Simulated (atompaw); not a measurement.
# Ni: pseudopotential generation

Nickel (Ni, Z = 28), core [Ar], reference valence 3d8 4s2 4p0, valence charge 10. Computed at this level: PAW (atompaw) potential, PBE, scalar-relativistic, made with atompaw 4.2.0.5.

**Input file**
```
Ni 28
GGA-PBE scalarrelativistic loggrid 1500 logderivrange -3 5 201
4 4 3 0 0 0
4 1 0
3 2 8
0 0 0
c
c
c
v
c
c
v
v
2
3.00 2.75 2.40 2.20
y
2.8
n
y
4.75
n
y
-0.53
n
bloechl gaussian
3 0 troulliermartins
```

The lines that ask for output files, and the closing END, are left off the end of the input.

Hardware: 1 CPU thread, shared host.

Launched with:
```bash
atompaw < Ni.input > Ni.log
```

**The program's output**
```
 Completed calculations for Ni (AE)

 Exchange-correlation type: GGA, Perdew-Burke-Ernzerhof

 Radial integration grid is logarithmic
 r0 =   2.9784097E-04 h =   8.3395472E-03   n =      1500 rmax =   8.0000000E+01

 Scalar relativistic calculation

 AEatom converged in  44 iterations
   nz     =  28.00
   delta  =       6.976683904586E-17

 All Electron Orbital energies:
  n  l      occupancy      energy
  1  0      2.0000000E+00 -6.0358607E+02
  2  0      2.0000000E+00 -7.2163318E+01
  3  0      2.0000000E+00 -8.1627107E+00
  4  0      2.0000000E+00 -4.1475541E-01
  2  1      6.0000000E+00 -6.2083048E+01
  3  1      6.0000000E+00 -5.2469208E+00
  4  1      0.0000000E+00 -9.0035740E-02
  3  2      8.0000000E+00 -6.5223644E-01

 Total energy
   Total                    :    -3041.07438344092498

 ---
 Completed calculations for Ni (SC)

 Exchange-correlation type: GGA, Perdew-Burke-Ernzerhof

 Radial integration grid is logarithmic
 r0 =   2.9784097E-04 h =   8.3395472E-03   n =      1500 rmax =   8.0000000E+01

 Scalar relativistic calculation

 SCatom converged in   2 iterations
   nz     =  28.00
   delta  =       7.443114027804E-17

 Valence Electron Orbital energies:
  n  l      occupancy      energy
   4  0      2.0000000E+00 -4.1475541E-01
   4  1      0.0000000E+00 -9.0035740E-02
   3  2      8.0000000E+00 -6.5223644E-01

 Total energy
   Total                    :    -3041.07438344444563
   Valence                  :     -185.18230023574358

 PAW parameters:
       lmax =            2
         rc =    3.0176839140733493
        irc =         1107
   rc_shape =    2.7531483732900908
    rc_vloc =    2.4092052526396808
    rc_core =    2.2164142749100937
   Vloc: Norm-conserving Troullier-Martins with l= 3;e=   0.0000E+00
   Projector type: Bloechl + Gram-Schmidt ortho.
   Gaussian compensation charge shape with gausstol =   1.0000E-04

 Number of basis functions     6
 No.   n  nodes  l      Energy         Cp coeff         Occ
  1    4    3    0   -0.4147554E+00 -0.4951519E+01  0.2000000E+01
  2  999    4    0    0.2800000E+01 -0.8340718E+01  0.0000000E+00
  3    4    2    1   -0.9003574E-01 -0.3397187E+01  0.0000000E+00
  4  999    3    1    0.4750000E+01 -0.7266652E+01  0.0000000E+00
  5    3    0    2   -0.6522364E+00  0.5642905E+01  0.8000000E+01
  6  999    1    2   -0.5300000E+00  0.6785844E+01  0.0000000E+00

 Eigenvalues of overlap operator (in the basis of projectors):
    1        1.56634964E-01
    2        2.20998850E-01
    3        2.65145493E-01
    4        6.62427011E-01
    5        4.64372444E+00
    6        3.49993646E+01

 Orbital leakage outside PAW augmentation regions
   orb  is_core?  %out_of_sphere
   1 0    T           0.00
   2 0    T           0.00
   3 0    T           0.00
   4 0    F          36.13
   2 1    T          -0.00
   3 1    T           0.00
   4 1    F          72.39
   3 2    F           1.20

 Summary of PAW energies
   Total valence energy     :   -185.18225066050906
   Smooth energy            :      8.19552875308411
   One center               :   -193.37777941359317
   Smooth kinetic           :      8.29507867744619
   Vloc energy              :     -1.44543877529375
   Smooth exch-corr         :     -3.03851042733113
   One-center xc            :   -123.41588460472515
```

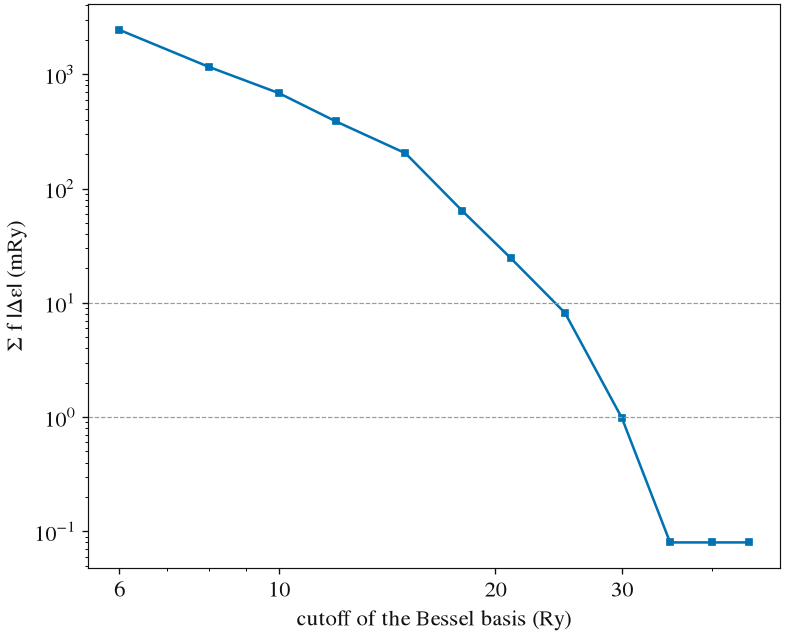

**Figure 1.** The pseudo-atom Hamiltonian at the reference potential is diagonalised in spherical Bessel functions (20 bohr box) up to the cutoff. Curve: occupation-weighted sum of the valence levels' distances from their values at 400 Ry.

- Cutoffs for 10 and 1 mRy in the occupation-weighted sum of levels: 25 Ry and 30 Ry, on the ladder of cutoffs that was run.
- Error at 6 Ry: about 2400 mRy.

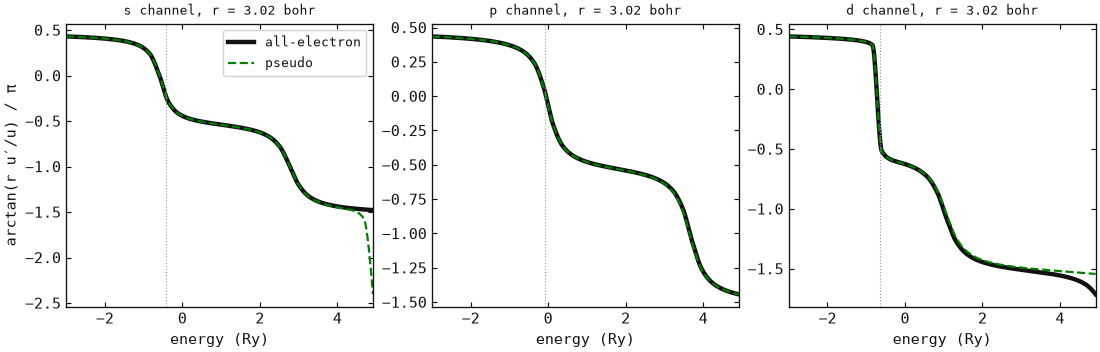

**Figure 2.** Unwrapped phase arctan(r u′/u) in units of π against energy, all-electron (solid) and pseudo (dashed); the pseudo phase is matched to the all-electron one at the reference energy. Here u = r R(r). A near-vertical step is a level narrower than the spacing of the points behind the curves. The dotted line marks the reference energy of the channel.

- First channel to depart above its reference energy: the d channel: its phase error passes 0.05 rad 1.5 Ry above its reference energy, against 3.6 Ry for p.
- Range over which the phases agree within 0.05 rad: s: up to about 4.2 Ry; p: up to about 3.5 Ry; d: up to about 0.8 Ry.

**Summary**

- outcome: generated
- cutoffs needed: 25 Ry and 30 Ry (the cutoffs, on a coarse ladder, from which the occupation-weighted sum of valence levels, in a spherical-Bessel basis at the reference potential, stays within 10 and 1 mRy of its value at 400 Ry); ghost states and empty shells don't enter this sum
- ghost test: no ghost state below the valence levels in the s, p, d, f channels (spherical-Bessel basis up to 400 Ry, 20 bohr box)
- lowest eigenvalue of the overlap operator S in a Bessel basis (separate test): 0.38 (s channel)
- overlap eigenvalues printed by atompaw (projector basis): 0.157, 0.221, 0.265, 0.662, 4.64, 35
- share of each valence orbital outside the PAW sphere: 4s 36 %, 4p 72 %, 3d 1 %
- range over which the phases arctan(r u′/u) at the test radius agree within 0.05 rad (a looser test near the poles than one of phase shifts): s: up to about 4.2 Ry; p: up to about 3.5 Ry; d: up to about 0.8 Ry
- valence energy, all-electron and PAW: −185.1823 and −185.1823 Ry
- wall time: 6.5 s
